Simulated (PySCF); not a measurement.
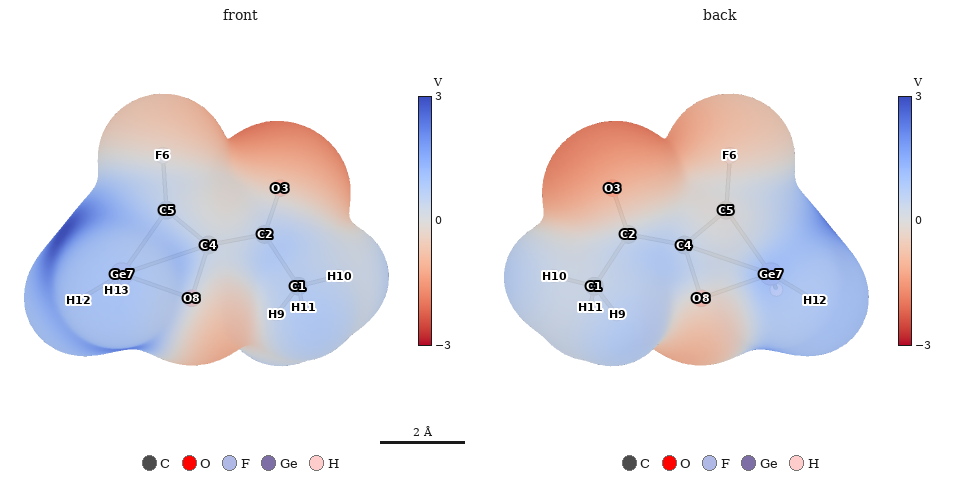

*C4H5FGeO2. The molecular electrostatic potential painted on the density surface at 0.002 e/bohr³, seen from the front and from behind; the colour scale runs from red (negative) to blue (positive).*

Geometry: GFN2-xTB.

These are results of PySCF, PBE0/def2-SVPD, SCF density, gas phase, not measurements.

Input

```
{"job": {"kind": "uv", "xc": "PBE0", "basis": "def2-SVPD", "nstates": 8, "ntriplets": 3}, "charge": 0, "multiplicity": 1}
C     -2.141447     0.485671     0.419063
C     -1.239962    -0.605317    -0.078398
O     -1.620823    -1.631717    -0.588223
C      0.199796    -0.318054     0.109449
C      1.299363    -1.031136    -0.195865
F      1.426304    -2.223844    -0.765632
Ge     2.418803     0.405860     0.536193
O      0.606088     0.862025     0.693077
H     -1.898872     1.411855    -0.098203
H     -3.181714     0.220203     0.254978
H     -1.953600     0.649125     1.478410
H      3.080086     1.437315    -0.344672
H      3.001590     0.338499     1.926320
```

Run with:

```sh
OMP_NUM_THREADS=1 python probes_run.py task.json out
```

Question: Describe the electrostatic potential map.

Answer: The most negative region (about −1.9 V) lies over O3, the most positive (about +2.8 V) over Ge7. O3 is a likely acceptor of a hydrogen bond.

Time and hardware: the TDDFT PBE0/def2-SVPD run behind this (13 atoms in its input) took 2.2 min on one thread of Intel Xeon at 2.5 GHz, with a peak memory of 0.93 GiB. The host was shared with other jobs, which can slow a run.
